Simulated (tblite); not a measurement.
Geometry relaxation of C₇H₁₄AlCl

The run: geometry relaxation of C₇H₁₄AlCl. Method and program: GFN2-xTB geometry optimisation, gas phase (tblite 0.8.0).

It belongs to a series of runs on one base structure; here: H on C replaced by iPr.

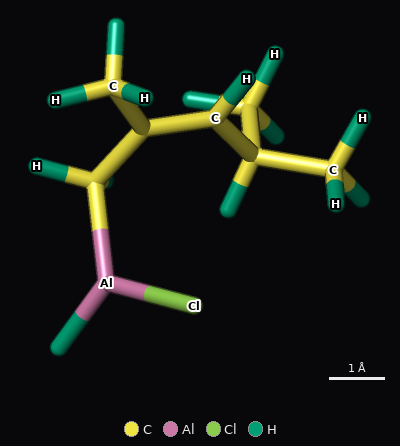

Fig. 1: The input geometry (stick view, seen at a tilt). Sticks mark near contacts. Bond lengths as drawn: Al–C 2.01 Å, Al–Cl 2.20 Å, Al–H 1.59 Å, C–C 1.35 to 1.53 Å and C–H 1.09 to 1.12 Å.

### Input file
```
{"job": {"kind": "relax", "xc": "GFN2-xTB", "basis": "xTB"}, "charge": 0, "multiplicity": 1}
C      1.924000    -1.777600     0.703700
C      0.939500    -0.844300     0.007700
C     -0.122400    -0.420200     0.719000
C     -1.211700     0.501000     0.157000
C     -2.346900    -0.345100    -0.424400
C     -1.749000     1.403600     1.273300
C      1.230100    -0.412300    -1.408200
Al     2.195400     1.346300    -1.431200
Cl     2.427300     2.489300     0.438500
H      2.772600    -2.023400     0.053800
H      2.306800    -1.292700     1.621700
H      1.397700    -2.722500     0.983500
H     -0.273900    -0.785700     1.739700
H     -0.799600     1.155800    -0.628300
H     -1.963700    -0.979600    -1.247700
H     -2.809000    -0.990200     0.357300
H     -3.127700     0.324400    -0.852200
H     -0.916700     2.007100     1.698500
H     -2.204100     0.809600     2.098600
H     -2.504100     2.099900     0.873200
H      1.893600    -1.142800    -1.898300
H      0.300500    -0.364800    -2.008700
H      2.636300     1.991300    -2.816400
```

The first line tells a small driver script what to run in tblite; the rest is the geometry in Å.

Hardware: 1 CPU thread, shared host.

Launch command:
```bash
OMP_NUM_THREADS=1 python <driver script> task.json out
```

### Output
```
step      E/eV     max force
  0    -756.00495    2.010
  1    -756.18740    1.624
  2    -756.32602    0.775
  3    -756.35358    0.503
  4    -756.37212    0.377
  5    -756.38732    0.314
  6    -756.39433    0.193
  7    -756.39847    0.185
  8    -756.40114    0.150
  9    -756.40376    0.152
 10    -756.40565    0.110
 11    -756.40726    0.124
 12    -756.40896    0.128
 13    -756.41093    0.120
 14    -756.41279    0.109
 15    -756.41423    0.092
 16    -756.41528    0.076
 17    -756.41610    0.056
 18    -756.41671    0.055
 19    -756.41724    0.052
 20    -756.41788    0.079
 21    -756.41887    0.094
 22    -756.42028    0.119
 23    -756.42197    0.114
 24    -756.42368    0.084
 25    -756.42544    0.085
 26    -756.42758    0.129
 27    -756.43034    0.157
 28    -756.43348    0.154
 29    -756.43665    0.115
 30    -756.43961    0.116
 31    -756.44228    0.124
 32    -756.44484    0.113
 33    -756.44730    0.106
 34    -756.44959    0.126
 35    -756.45166    0.097
 36    -756.45343    0.088
 37    -756.45494    0.071
 38    -756.45627    0.087
 39    -756.45757    0.071
 40    -756.45891    0.083
 41    -756.46029    0.079
 42    -756.46171    0.108
 43    -756.46332    0.130
 44    -756.46532    0.138
 45    -756.46796    0.140
 46    -756.47107    0.142
 47    -756.47391    0.142
 48    -756.47672    0.141
 49    -756.47925    0.127
 50    -756.48192    0.111
 51    -756.48503    0.121
 52    -756.48980    0.146
 53    -756.49533    0.154
 54    -756.50111    0.168
 55    -756.50761    0.278
 56    -756.50715    0.381
 57    -756.52287    0.173
 58    -756.53129    0.126
 59    -756.54270    0.149
 60    -756.54496    0.163
 61    -756.55014    0.106
 62    -756.55263    0.096
 63    -756.55487    0.110
 64    -756.55673    0.106
 65    -756.55898    0.118
 66    -756.56112    0.087
 67    -756.56312    0.111
 68    -756.56441    0.114
 69    -756.56607    0.147
 70    -756.56764    0.111
 71    -756.56960    0.063
 72    -756.57034    0.056
 73    -756.57142    0.059
 74    -756.57200    0.048
 75    -756.57233    0.031
 76    -756.57249    0.028
 77    -756.57265    0.026
 78    -756.57286    0.031
 79    -756.57309    0.028
 80    -756.57327    0.028
 81    -756.57341    0.025
 82    -756.57355    0.024
 83    -756.57371    0.019
 84    -756.57383    0.020
 85    -756.57394    0.026
 86    -756.57406    0.034
 87    -756.57424    0.037
 88    -756.57443    0.029
 89    -756.57455    0.024
 90    -756.57462    0.019
 91    -756.57469    0.014
 92    -756.57480    0.020
 93    -756.57493    0.024
 94    -756.57504    0.018
 95    -756.57512    0.019
 96    -756.57518    0.020
 97    -756.57525    0.019
 98    -756.57533    0.018
 99    -756.57541    0.015
100    -756.57547    0.018
101    -756.57554    0.019
102    -756.57561    0.018
103    -756.57567    0.018
104    -756.57572    0.016
105    -756.57576    0.011
106    -756.57579    0.010
```

### Trajectory as extended XYZ (Å, eV, eV/Å), 5 of the 107 frames kept, from step=0 to step=106
```
23
Properties=species:S:1:pos:R:3:forces:R:3 step=0 energy=-756.00495
C     1.9240   -1.7776    0.7037   -0.2650  -0.0730   0.0050
C     0.9395   -0.8443    0.0077   -0.2820   0.0340   0.5600
C    -0.1224   -0.4202    0.7190   -0.0440   0.2720  -0.7730
C    -1.2117    0.5010    0.1570    0.2720  -0.4550   0.8350
C    -2.3469   -0.3451   -0.4244   -0.4440  -0.0850  -0.4040
C    -1.7490    1.4036    1.2733    0.1320   0.2660   0.4930
C     1.2301   -0.4123   -1.4082   -0.0620  -0.3520   0.1330
Al    2.1954    1.3463   -1.4312   -0.1280   1.3820   1.3570
Cl    2.4273    2.4893    0.4385   -0.0920  -1.0030  -1.7400
H     2.7726   -2.0234    0.0538   -0.2370   0.0590   0.2070
H     2.3068   -1.2927    1.6217   -0.1850  -0.3570  -0.4590
H     1.3977   -2.7225    0.9835    0.4990   0.7020  -0.1600
H    -0.2739   -0.7857    1.7397    0.0340   0.2050  -0.4820
H    -0.7996    1.1558   -0.6283    0.1060  -0.1660   0.0630
H    -1.9637   -0.9796   -1.2477   -0.2870   0.2320   0.5270
H    -2.8090   -0.9902    0.3573    0.3750   0.4830  -0.6200
H    -3.1277    0.3244   -0.8522    0.4320  -0.5230   0.3420
H    -0.9167    2.0071    1.6985   -0.5720  -0.3980  -0.2470
H    -2.2041    0.8096    2.0986    0.3090   0.4070  -0.6470
H    -2.5041    2.0999    0.8732    0.2700  -0.3230   0.2230
H     1.8936   -1.1428   -1.8983   -0.2410  -0.0510   0.0620
H     0.3005   -0.3648   -2.0087    0.4090  -0.0420   0.2170
H     2.6363    1.9913   -2.8164   -0.0010  -0.2150   0.5090
23
Properties=species:S:1:pos:R:3:forces:R:3 step=26 energy=-756.42758
C     1.9373   -1.7752    0.6865   -0.0020   0.0240  -0.0160
C     0.9198   -0.8908    0.0157    0.0360   0.1150   0.0450
C    -0.1186   -0.4112    0.7053   -0.0740  -0.0290   0.0260
C    -1.1752    0.5075    0.1645   -0.0140   0.0040  -0.0720
C    -2.3248   -0.2925   -0.4639    0.0760   0.0350   0.0350
C    -1.7133    1.4149    1.2713    0.0330  -0.0530  -0.0760
C     1.2006   -0.4930   -1.3970   -0.0210  -0.0110   0.0670
Al    1.9826    1.3626   -1.3180   -0.0500   0.0370   0.0120
Cl    2.3401    2.4816    0.3320   -0.0470  -0.0390   0.0140
H     2.7924   -1.9454    0.0371    0.0490   0.0400   0.0100
H     2.2854   -1.3135    1.6084    0.0260  -0.0300   0.0300
H     1.5130   -2.7451    0.9366   -0.0810  -0.0320   0.0100
H    -0.2643   -0.7183    1.7328    0.0400  -0.0370  -0.0120
H    -0.7175    1.1478   -0.6215   -0.0020  -0.0190   0.0660
H    -1.9626   -0.9346   -1.2620    0.0090  -0.0030  -0.0260
H    -2.7887   -0.9222    0.2912   -0.0030  -0.0140   0.0300
H    -3.0847    0.3725   -0.8676    0.0120   0.0290  -0.0230
H    -0.9054    2.0008    1.6987    0.0320   0.0470   0.0280
H    -2.1652    0.8194    2.0604   -0.0090  -0.0310   0.0290
H    -2.4700    2.0927    0.8823    0.0210   0.0130  -0.0220
H     1.9008   -1.1882   -1.8682   -0.0570  -0.0470  -0.0130
H     0.2837   -0.5072   -1.9915    0.0360  -0.0090  -0.0900
H     2.5300    1.9644   -2.6232   -0.0120   0.0110  -0.0530
23
Properties=species:S:1:pos:R:3:forces:R:3 step=53 energy=-756.49533
C     1.9481   -1.8507    0.7447    0.0200   0.0470  -0.0120
C     0.9553   -0.9515    0.0546   -0.0170  -0.0050   0.0310
C    -0.0628   -0.4099    0.7305   -0.0470   0.0050   0.0800
C    -1.0676    0.5444    0.1647    0.0010   0.0050  -0.0850
C    -2.2110   -0.1896   -0.5412    0.0210   0.0390   0.0510
C    -1.6075    1.4586    1.2625   -0.0110  -0.1110  -0.0460
C     1.2114   -0.6268   -1.3815    0.0120  -0.0150   0.0860
Al    1.6186    1.3555   -1.3491    0.0410   0.1190   0.0350
Cl    2.0053    2.4357    0.3268    0.0850  -0.0140  -0.0190
H     2.9351   -1.7331    0.3000    0.0020   0.0300  -0.0160
H     2.0243   -1.6204    1.8053   -0.0670   0.0490  -0.0040
H     1.6703   -2.9018    0.6615   -0.0850   0.0230  -0.1260
H    -0.2119   -0.6627    1.7703    0.0560  -0.0370   0.0480
H    -0.5466    1.1873   -0.5971   -0.0130  -0.0490  -0.0020
H    -1.8317   -0.8627   -1.3054   -0.0260   0.0000   0.0130
H    -2.7676   -0.7716    0.1876   -0.0010  -0.0970   0.0450
H    -2.9028    0.5091   -1.0024    0.0140   0.0890  -0.0610
H    -0.7904    1.9762    1.7582   -0.0260   0.0860  -0.0730
H    -2.1285    0.8656    2.0069   -0.0680  -0.0880   0.1010
H    -2.3153    2.1803    0.8607    0.0960   0.0550  -0.0260
H     1.9436   -1.3179   -1.7986    0.0850   0.0350  -0.0460
H     0.3051   -0.7343   -1.9874   -0.0070  -0.0480   0.0030
H     1.8216    2.1472   -2.6614   -0.0640  -0.1170   0.0240
23
Properties=species:S:1:pos:R:3:forces:R:3 step=80 energy=-756.57327
C     1.9095   -1.9236    0.7649   -0.0080   0.0020  -0.0160
C     0.9678   -0.9655    0.0988    0.0050   0.0140   0.0010
C    -0.0533   -0.4214    0.7672    0.0100  -0.0040   0.0040
C    -1.0234    0.5535    0.1827   -0.0030  -0.0080   0.0060
C    -2.1603   -0.1527   -0.5552   -0.0050   0.0090  -0.0030
C    -1.5709    1.4972    1.2480    0.0000  -0.0040  -0.0020
C     1.2807   -0.6246   -1.3249   -0.0010  -0.0070  -0.0030
Al    1.4303    1.3850   -1.3531    0.0000   0.0020  -0.0190
Cl    2.2733    2.4761    0.1332    0.0060   0.0060   0.0060
H     2.9337   -1.5644    0.6672    0.0000   0.0130   0.0210
H     1.6753   -2.0445    1.8194    0.0040   0.0060   0.0070
H     1.8533   -2.8987    0.2809    0.0040  -0.0200  -0.0030
H    -0.2226   -0.6931    1.8001   -0.0030  -0.0050   0.0020
H    -0.4641    1.1800   -0.5703   -0.0180  -0.0210  -0.0020
H    -1.7715   -0.8512   -1.2909    0.0010   0.0040  -0.0030
H    -2.7651   -0.7102    0.1577    0.0070  -0.0010  -0.0020
H    -2.7989    0.5654   -1.0637   -0.0100   0.0230   0.0050
H    -0.7555    1.9990    1.7640    0.0060   0.0040  -0.0090
H    -2.1539    0.9417    1.9801    0.0080  -0.0130   0.0010
H    -2.2136    2.2519    0.7999   -0.0010  -0.0060   0.0000
H     2.1309   -1.2213   -1.6660    0.0080  -0.0020   0.0140
H     0.4462   -0.8860   -1.9863   -0.0180   0.0060  -0.0030
H     1.0472    2.1345   -2.6437    0.0070   0.0020  -0.0020
23
Properties=species:S:1:pos:R:3:forces:R:3 step=106 energy=-756.57579
C     1.9148   -1.9142    0.7758   -0.0030   0.0030  -0.0050
C     0.9666   -0.9692    0.0994    0.0000   0.0040  -0.0030
C    -0.0647   -0.4351    0.7591    0.0020  -0.0030   0.0000
C    -1.0308    0.5454    0.1765    0.0030   0.0010   0.0030
C    -2.1811   -0.1401   -0.5597    0.0030   0.0010   0.0070
C    -1.5620    1.4871    1.2514   -0.0010   0.0000  -0.0010
C     1.2831   -0.6287   -1.3231    0.0030  -0.0090  -0.0010
Al    1.4450    1.3801   -1.3647    0.0000   0.0000   0.0010
Cl    2.2796    2.4773    0.1225   -0.0010   0.0010   0.0020
H     2.9311   -1.5250    0.7126   -0.0070   0.0050   0.0030
H     1.6575   -2.0530    1.8232   -0.0010  -0.0020  -0.0070
H     1.8991   -2.8847    0.2791    0.0000   0.0000   0.0050
H    -0.2392   -0.7116    1.7901   -0.0060   0.0030   0.0000
H    -0.4722    1.1692   -0.5779    0.0040  -0.0060   0.0010
H    -1.8081   -0.8107   -1.3289    0.0030   0.0010   0.0020
H    -2.7684   -0.7231    0.1468   -0.0050  -0.0070   0.0000
H    -2.8315    0.5961   -1.0269    0.0000   0.0010   0.0010
H    -0.7390    2.0079    1.7355   -0.0020   0.0030   0.0040
H    -2.1083    0.9242    2.0058   -0.0020  -0.0010   0.0010
H    -2.2343    2.2253    0.8198    0.0020   0.0050   0.0010
H     2.1316   -1.2297   -1.6610    0.0030   0.0020  -0.0040
H     0.4457   -0.8868   -1.9828    0.0010   0.0000  -0.0070
H     1.0808    2.1262   -2.6624    0.0020  -0.0030  -0.0030
```

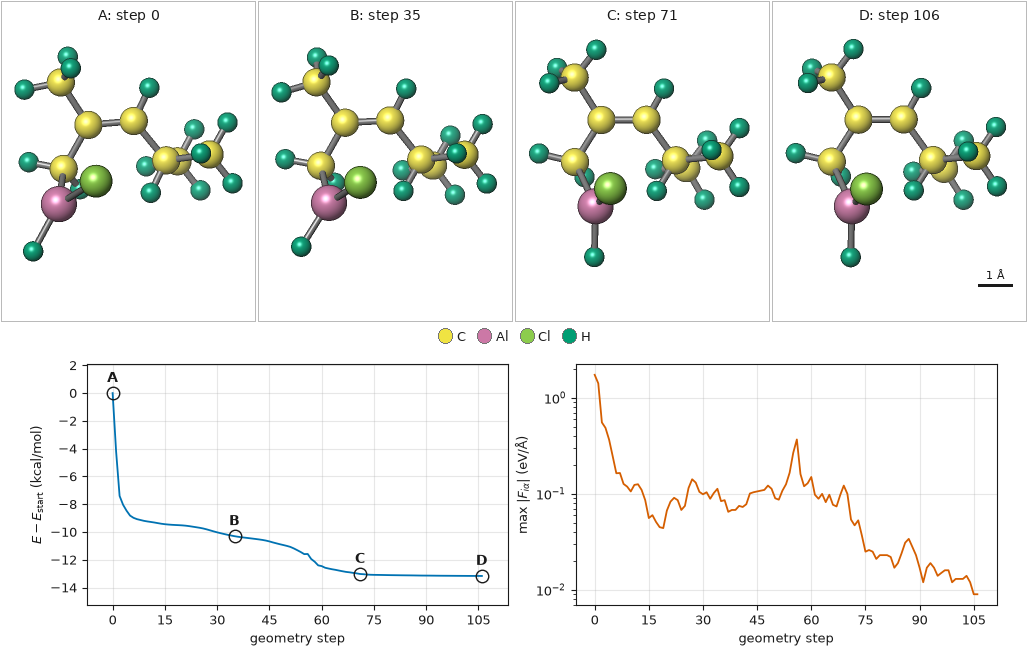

Fig. 2: Frames of the relaxation (ball-and-stick view, seen at a tilt) above the curves, on which the letters mark them (steps are counted from 0).

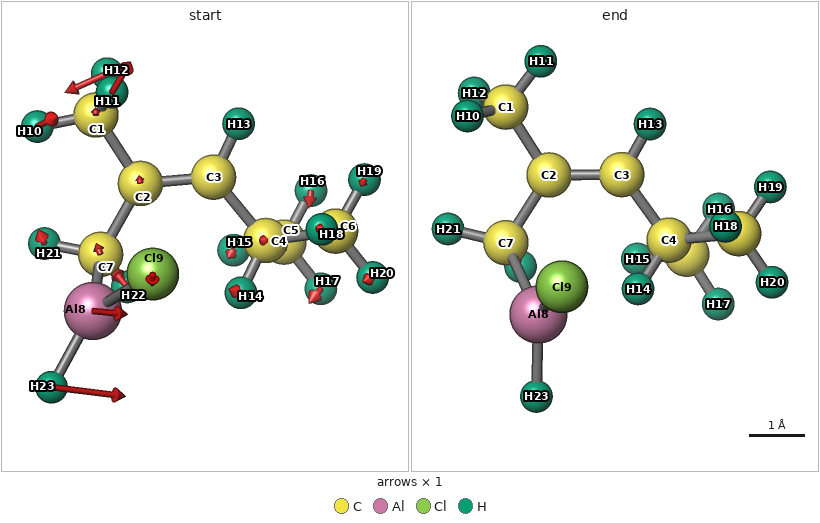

Fig. 3: Before (left) and after (right) the relaxation, at one scale (ball-and-stick view, seen at a tilt). The red arrows give the displacements, at true length. The largest move after the best rigid fit is that of H23, 1.56 Å. Largest moves by element: H 1.56 Å, Al 0.75 Å, Cl 0.33 Å, C 0.30 Å. Among the contacts that change: Al8–Cl9 2.204 → 2.028 Å, Al8–H23 1.590 → 1.541 Å, C3–C4 1.533 → 1.495 Å, C1–H12 1.117 → 1.090 Å. Among the angles that change: Al8–C7–H21 106.6° → 118.6°, C2–C7–Al8 110.8° → 105.3°, Al8–C7–H22 111.1° → 106.5°. Over 106 geometry steps the energy falls by 13.2 kcal/mol. The largest force component goes from 1.7 to 0.009 eV/Å. (Atoms are counted from 1 in the order of the input.)

### Key numbers

```csv
quantity,value
outcome,converged
total energy,−756.5758 eV
wall time,2.1 s
peak memory,0.18 GiB
```

Hardware used: one thread of Arm Neoverse N1. The machine was shared with other jobs.
